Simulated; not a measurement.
# ScI3 (model cell, started as ReO3 type): a soft mode frozen in, part 2 of 3

Wanted: the energy along a soft mode of ScI3 (model cell, started as ReO3 type) and the structure at the end.

DFT PBEsol, scalar-relativistic, plane waves, PAW.

So far, highest frequency on the path or at a solved wavevector (cm⁻¹): step 2 (phonons on a q mesh) 239. Also lowest frequency on the path (cm⁻¹): step 2 -29.7.

The structure was built from a prototype and need not be the compound's stable phase.

## 6. Relaxing from the distorted cell

Starting from the lowest point found, all atoms and the cell are let go, so that strain and other modes of the same symmetry can join in.

The input, input.yaml:

```yaml
crystal:
  lattice:
    - [-5.6762507146, 0.0, 0.0]
    - [0.0, -5.6762507146, -5.6762507146]
    - [0.0, -5.6762507146, 5.6762507146]
  atoms:
    - { symbol: Sc, position: [0.0, 0.5, 0.5] }
    - { symbol: Sc, position: [0.0, 0.0, 0.0] }
    - { symbol: I, position: [0.5, 0.5, 0.5] }
    - { symbol: I, position: [0.5, 0.0, 0.0] }
    - { symbol: I, position: [1.0, 0.8028517881, 0.6971482119] }
    - { symbol: I, position: [1.0, 0.1971482119, 0.3028517881] }
    - { symbol: I, position: [1.0, 0.3028517881, 0.8028517881] }
    - { symbol: I, position: [1.0, 0.6971482119, 0.1971482119] }
kpoints:
  mp_grid: { grid: [6, 4, 4] }
hamiltonian:
  xc: pbesol
scf:
  occupations: { method: fixed }
output:
  forces: true
  stress: true
  eigenvalues: true
relax:
  adjacent_minimum: "off"
  f_tol: 0.002
  max_steps: 120
  cell: { stress_tol: 0.03 }
```

Run with:

```bash
> dft run input.yaml --threads 4 --pin off --max-ram 7168MiB --backend cpu --events-out ev --progress --plain --runs-dir out
```

Numbers of over 12 decimals in the logs are rounded to 6 here.

What it wrote:

```text
[...]
Crystal: 8 atoms, lattice volume = 365.776 Å³
Basis set: ecut = 420 eV, 7131 PW (Γ), exchange–correlation on 80×108×108 points (8 copies of the dense FFT grid, shifted against one another)
Bands: 75, of which v1, the nominal top of the filled ones, is band 62 counted from 1 (61 counted from 0)
Symmetry: 16 space group operations
[...]
k-points: 24 of 96
[...]
SCF iter   1: F=—  HF=-48825.067154 eV  |F-HF|=—  |Δ(HF+E_count)|=         —  Δρ=2.34e-3  dr2=3.68e-2  ethr=1.77e-3  ⟨swp⟩=5.1  Hψ=6040  notcnv=0  defer=224
[...]
SCF iter   8: F=-48825.058797 eV  HF=-48825.058797 eV  |F-HF|=1.95e-8  |Δ(HF+E_count)|=   9.23e-7  Δρ=3.35e-6  dr2=6.34e-8  ethr=8.06e-11  ⟨swp⟩=16.8  Hψ=10668  notcnv=0
SCF 1 converged in 8 iterations: F = -48825.058797 eV  dr2 = 6.34e-8
[...]
relax step   1: F+E_penalty+E_count = -48825.05879664 eV  Δ(F+E_penalty+E_count) = +0.000e0 eV  max|allowed force component| = 5.299e-2 eV/Å  Δτ_max = 0.0000 Å  P = -1.102 GPa  Ω = 365.776 Å³  (8 SCF iters, dr2 threshold 1.00e-7 eV, accepted)
Crystal: 8 atoms, lattice volume = 344.094 Å³
Basis set: ecut = 420 eV, 6715 PW (Γ), exchange–correlation on 80×108×108 points (8 copies of the dense FFT grid, shifted against one another)
[...]
iter 1 solved again at ethr=2.42e-4 eV; its pass at ethr=3.10e-3 eV (dr2=3.00e-1 eV) is discarded
[...]
SCF iter   7: F=-48825.229961 eV  HF=-48825.229959 eV  |F-HF|=1.96e-6  |Δ(HF+E_count)|=   1.68e-5  Δρ=9.85e-6  dr2=5.39e-7  ethr=6.45e-10  ⟨swp⟩=14.5  Hψ=11210  notcnv=0
SCF 2 converged in 7 iterations: F = -48825.229961 eV  dr2 = 5.39e-7
[...]
relax step   2: F+E_penalty+E_count = -48825.22996059 eV  Δ(F+E_penalty+E_count) = -1.712e-1 eV  max|allowed force component| = 9.000e-2 eV/Å  Δτ_max = 0.1611 Å  P = -0.145 GPa  Ω = 344.094 Å³  energy of the carried Pulay correction = +2.180e-3 eV  (7 SCF iters, dr2 threshold 8.00e-7 eV, accepted)
Crystal: 8 atoms, lattice volume = 334.050 Å³
Basis set: ecut = 420 eV, 6503 PW (Γ), exchange–correlation on 80×108×108 points (8 copies of the dense FFT grid, shifted against one another)
[...]
SCF iter   7: F=-48825.231341 eV  HF=-48825.231341 eV  |F-HF|=5.87e-7  |Δ(HF+E_count)|=   5.75e-6  Δρ=6.88e-6  dr2=1.76e-7  ethr=4.08e-10  ⟨swp⟩=16.2  Hψ=10396  notcnv=0
SCF 3 converged in 7 iterations: F = -48825.231341 eV  dr2 = 1.76e-7
[...]
relax step   3: F+E_penalty+E_count = -48825.23134143 eV  Δ(F+E_penalty+E_count) = -1.381e-3 eV  max|allowed force component| = 2.187e-1 eV/Å  Δτ_max = 0.1969 Å  P = -0.082 GPa  Ω = 334.050 Å³  energy of the carried Pulay correction = +3.269e-3 eV  (7 SCF iters, dr2 threshold 5.06e-7 eV, accepted)
[...]
relax step   4: F+E_penalty+E_count = -48825.26165032 eV  Δ(F+E_penalty+E_count) = -3.031e-2 eV  max|allowed force component| = 4.130e-2 eV/Å  Δτ_max = 0.1244 Å  P = -0.031 GPa  Ω = 339.061 Å³  energy of the carried Pulay correction = +2.719e-3 eV  (6 SCF iters, dr2 threshold 8.00e-7 eV, accepted)
[...]
relax step   5: F+E_penalty+E_count = -48825.26521428 eV  Δ(F+E_penalty+E_count) = -3.564e-3 eV  max|allowed force component| = 4.060e-3 eV/Å  Δτ_max = 0.0324 Å  P = +0.037 GPa  Ω = 336.742 Å³  energy of the carried Pulay correction = +2.972e-3 eV  (6 SCF iters, dr2 threshold 1.07e-7 eV, accepted)
[...]
relax step   6: F+E_penalty+E_count = -48825.26528896 eV  Δ(F+E_penalty+E_count) = -7.468e-5 eV  max|allowed force component| = 4.476e-5 eV/Å  Δτ_max = 0.0003 Å  P = +0.001 GPa  Ω = 337.162 Å³  energy of the carried Pulay correction = +2.926e-3 eV  (6 SCF iters, dr2 threshold 1.01e-8 eV, accepted)
[...]
SCF iter   7: F=-48825.262359 eV  HF=-48825.262359 eV  |F-HF|=0.00e0  |Δ(HF+E_count)|=  8.00e-11  Δρ=2.68e-8  dr2=7.34e-12  ethr=1.00e-12  ⟨swp⟩=18.7  Hψ=12319  notcnv=0
SCF 7 converged in 7 iterations: F = -48825.262359 eV  dr2 = 7.34e-12
relax step   7: F+E_penalty+E_count = -48825.26235948 eV  Δ(F+E_penalty+E_count) = +2.929e-3 eV  max|allowed force component| = 2.872e-5 eV/Å  Δτ_max = 0.0000 Å  P = -0.001 GPa  Ω = 337.162 Å³  stress off target by 1.04e-3 GPa  SCF on the basis re-selected at this cell (its energy is not comparable with the rows above)  (7 SCF iters)
basis re-selected at this cell: Δ(F+E_penalty+E_count) = +2.929e-3 eV, ΔP = -0.001 GPa vs the last step (what re-selecting the basis moved, of the pressure what is left beyond the Pulay correction that the steps carried, after the strain that the cell walked since its last selection, with what the two solves' SCF thresholds leave and, on support functions, any second-order correction that the steps lacked; it is no m [...]
SCF converged after 7 iterations
Free energy (F): -48825.262359 eV
[...]
Internal energy: -48825.262359 eV  (E = F + TS)
E sigma→0 (E₀):  -48825.262359 eV
Fermi energy:    4.213421 eV
[...]
--- Forces (eV/Å), atoms counted from 1 ---
  atom   1  Sc    -0.00000000     0.00000000     0.00000000
  atom   2  Sc     0.00000000     0.00000000     0.00000000
  atom   3  I      0.00000000     0.00000000     0.00000000
  atom   4  I      0.00000000     0.00000000    -0.00000000
  atom   5  I     -0.00000000    -0.00000000     0.00002872
  atom   6  I      0.00000000     0.00000000    -0.00002872
  atom   7  I     -0.00000000     0.00002872     0.00000000
  atom   8  I      0.00000000    -0.00002872    -0.00000000
  max |Σ_I F_I| component: 2.03e-20 eV/Å
--- Stress (GPa, compression-positive) ---
       -0.001038       0.000000       0.000000
        0.000000      -0.000266      -0.000000
        0.000000      -0.000000      -0.000266
  P = ⅓ Tr σ = -0.0005 GPa (-0.005 kbar)
--- Band table (eV; the first three rows and the last of 24) ---
  k-point 0: bands = [... 58 lower, 3.3719, 3.5198, 3.9248, 3.9248, 5.3927, 5.3927, 5.5227, 5.9051, ... 9 higher]
  k-point 1: bands = [... 58 lower, 3.3124, 3.3723, 3.4789, 3.7661, 5.5636, 5.5733, 5.8032, 6.1503, ... 9 higher]
  k-point 2: bands = [... 58 lower, 3.0928, 3.0928, 3.6241, 3.6241, 5.9333, 5.9333, 5.9633, 5.9633, ... 9 higher]
  k-point 23: bands = [... 58 lower, 2.8923, 2.8923, 4.0753, 4.0753, 6.0030, 6.0030, 6.4407, 6.4407, ... 9 higher]
--- Relaxed structure (6 steps of the walk, 6 accepted, 1 SCFs on fresh bases) ---
  F+E_penalty+E_count = -48825.26235948 eV   max|allowed force component| = 2.872e-5 eV/Å   (the final SCF, on the basis selected at the relaxed cell)
  cell:  # Å, volume = 337.1624 Å³
    - [-5.685815, 0, 0]
    - [0, -5.445130, -5.445130]
    - [0, -5.445130, 5.445130]
  atoms:
    - { symbol: Sc, position: [0, 0.5, 0.5] }
    - { symbol: Sc, position: [0, -9.168323757343326e-19, -9.168323757343326e-19] }
    - { symbol: I, position: [0.5, 0.5, 0.5] }
    - { symbol: I, position: [0.5, -9.168323757343326e-19, -9.168323757343326e-19] }
    - { symbol: I, position: [1.0, 0.826262, 0.673738] }
    - { symbol: I, position: [1.0, 0.173738, 0.326262] }
    - { symbol: I, position: [1.0, 0.326262, 0.826262] }
    - { symbol: I, position: [1.0, 0.673738, 0.173738] }
```

It took 33 s on 4 threads of Intel Xeon 6975P-C (Granite Rapids), shared host; peak memory 1.2 GiB; 2.1 min of CPU time.

The steps of the relaxation:

```
step  energy less that of the first step (eV)  largest force component (eV/Å)  pressure (GPa)  volume (Å³)
   1                                   0.0000                          0.0530           -1.10       365.78
   2                                  -0.1712                          0.0900           -0.14       344.09
   3                                  -0.1725                          0.2187           -0.08       334.05
   4                                  -0.2029                          0.0413           -0.03       339.06
   5                                  -0.2064                          0.0041            0.04       336.74
   6                                  -0.2065                          0.0000            0.00       337.16
  7*                                  -0.2036                          0.0000            0.00       337.16
```

Relaxation steps marked * repeat the geometry before them on a plane-wave basis chosen anew for their cell, so energy and pressure can jump there.

Forces are held to the 16 operations that the run works with; a distortion that breaks them can't arise in this run.

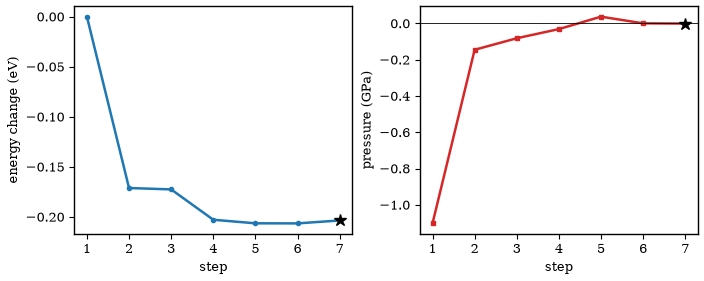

Energy and pressure along the relaxation. Stars mark steps on a basis chosen anew.

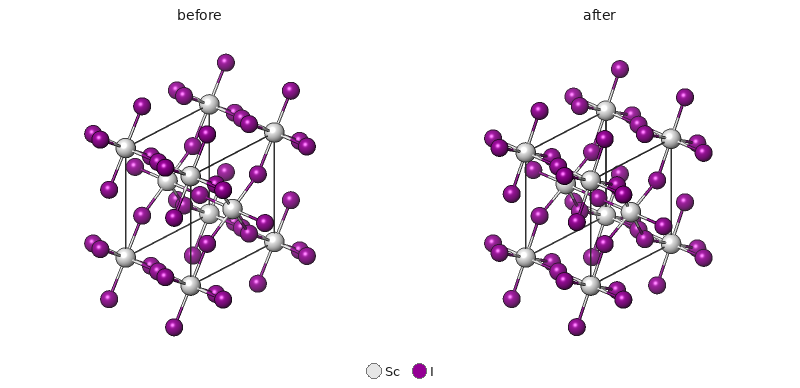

The structure before and after the relaxation, drawn at the same scale.

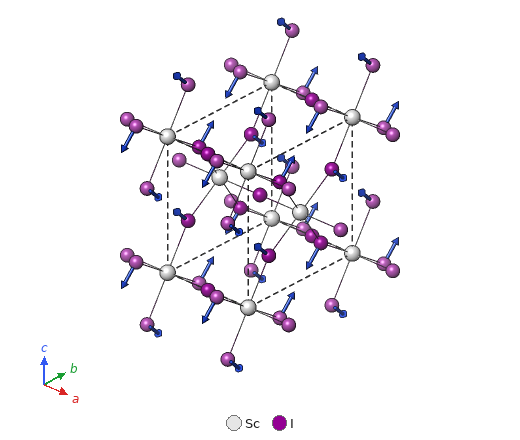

Displacements in the relaxation, exaggerated, measured against the changing cell; the longest in the cell stands for 0.25 Å. Some periodic images of atoms are drawn too.

```csv
cell as run,before,after,change
a (Å),5.676,5.686,+0.2 %
b (Å),8.027,7.701,-4.1 %
c (Å),8.027,7.701,-4.1 %
volume (Å³/atom),45.72,42.15,-7.8 %
```

The atoms that moved most (Å, as changes of fractional coordinates times the final cell):

| atom | dx | dy | dz | length |
| --- | --- | --- | --- | --- |
| I6 | 0.000 | 0.000 | 0.255 | 0.255 |
| I5 | 0.000 | 0.000 | -0.255 | 0.255 |
| I8 | 0.000 | 0.255 | 0.000 | 0.255 |
| I7 | 0.000 | -0.255 | 0.000 | 0.255 |

Numbers from this step:

| Quantity | Value |
| --- | --- |
| pressure | -5.23e-4 GPa |
| gap on the k-mesh | 1.179 eV |
| volume per atom | 42.15 Å³ |

The distorted start has space group P4/mbm; the relaxation ends in P4/mbm.

## 7. The new phase in its own primitive cell

The relaxed structure is symmetrised, reduced to its primitive cell and relaxed tightly, as its phonons need.

The input, input.yaml:

```yaml
crystal:
  lattice:
    - [7.7005760731, 0.0, 0.0]
    - [0.0, 7.7005760731, 0.0]
    - [0.0, 0.0, 5.6858152004]
  atoms:
    - { symbol: Sc, position: [0.5, 0.5, 0.0] }
    - { symbol: Sc, position: [0.0, 0.0, 0.0] }
    - { symbol: I, position: [0.5, 0.5, 0.5] }
    - { symbol: I, position: [0.0, 0.0, 0.5] }
    - { symbol: I, position: [0.8262624112, 0.6737375888, 0.0] }
    - { symbol: I, position: [0.1737375888, 0.3262624112, 0.0] }
    - { symbol: I, position: [0.3262624112, 0.8262624112, 0.0] }
    - { symbol: I, position: [0.6737375888, 0.1737375888, 0.0] }
kpoints:
  mp_grid: { grid: [4, 4, 6] }
hamiltonian:
  xc: pbesol
scf:
  occupations: { method: fixed }
output:
  forces: true
  stress: true
  eigenvalues: true
relax:
  adjacent_minimum: "off"
  f_tol: 0.001
  max_steps: 60
  cell: { stress_tol: 0.01 }
```

What it wrote:

```text
[...]
Crystal: 8 atoms, lattice volume = 337.162 Å³
Basis set: ecut = 420 eV, 6591 PW (Γ), exchange–correlation on 108×108×80 points (8 copies of the dense FFT grid, shifted against one another)
Bands: 75, of which v1, the nominal top of the filled ones, is band 62 counted from 1 (61 counted from 0)
Symmetry: 16 space group operations
[...]
k-points: 24 of 96
[...]
- [0.0, 7.7005760731, 0.0]
    - [0.0, 0.0, 5.6858152004]
  atoms:
    - { symbol: Sc, position: [0.5, 0.5, 0.0] }
    - { symbol: Sc, position: [0.0, 0.0, 0.0] }
    - { symbol: I, position: [0.5, 0.5, 0.5] }
    - { symbol: I, position: [0.0, 0.0, 0.5] }
    - { symbol: I, position: [0.826262, 0.673738, 0.0] }
    - { symbol: I, position: [0.173738, 0.326262, 0.0] }
    - { symbol: I, position: [0.326262, 0.826262, 0.0] }
    - { symbol: I, position: [0.673738, 0.173738, 0.0] }
[key lines of the parts left out:]
SCF converged after 7 iterations
Free energy (F): -48825.262359 eV
Fermi energy:    4.213421 eV
P = ⅓ Tr σ = -0.0005 GPa (-0.005 kbar)
```

It took 11 s on 4 threads; peak memory 1.2 GiB; 43 s of CPU time.

Little changed from the start: no atom moved by 0.005 Å and no cell edge by 0.1 %.

Numbers from this step:

```yaml
pressure: -5.24e-4 GPa
direct_gap_on_mesh: 1.322 eV
```

The largest force component left is 0.020 meV/Å and the pressure is -0.001 GPa, within the tolerances set. The cell now holds 42.15 Å³/atom.

[end of part 2 of 3]

[Logs are printed without paths, hosts, clocks, repeated set-up lines and the standing remarks that a program may print on its own settings, such as how far it seeks lower states.]

[Hosts, paths, dates, database ids (printed as entryN), source tags and the programs' standing remarks are cut or masked in the printed files.]
